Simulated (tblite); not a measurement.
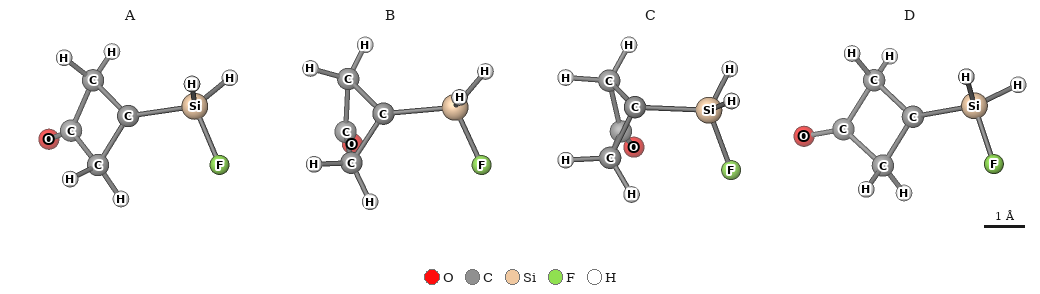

4 geometries from one relaxation of C4H6FOSi (multiplicity 2), in shuffled order. The picture is a ball-and-stick view, seen at a tilt.

Computed with GFN2-xTB geometry optimisation, gas phase in tblite. 

### Order the frames from highest to lowest energy.

C, B, A, D. They are steps 0, 35, 57, 105, at +25.9 kcal/mol, +3.38 kcal/mol, +1.10 kcal/mol relative to the last. The atom that moves furthest after the best rigid fit is the O atom (2.35 Å). Largest moves by element: O 2.35 Å, H 1.44 Å, F 1.34 Å, C 0.95 Å, Si 0.39 Å. Among the contacts that change: F–Si 1.690 → 1.612 Å, C–H 1.127 → 1.093 Å, C–C 1.533 → 1.502 Å, C–Si 1.866 → 1.841 Å. Among the angles between lasting bonds that change: Si–C–C 110.6° → 133.6°, C–C–Si 113.8° → 133.6°, H–C–H 116.5° → 107.1°. After 105 geometry steps the energy has fallen by 25.9 kcal/mol. Cost: 0.47 s on 1 thread of Arm Neoverse V2, on a shared host.
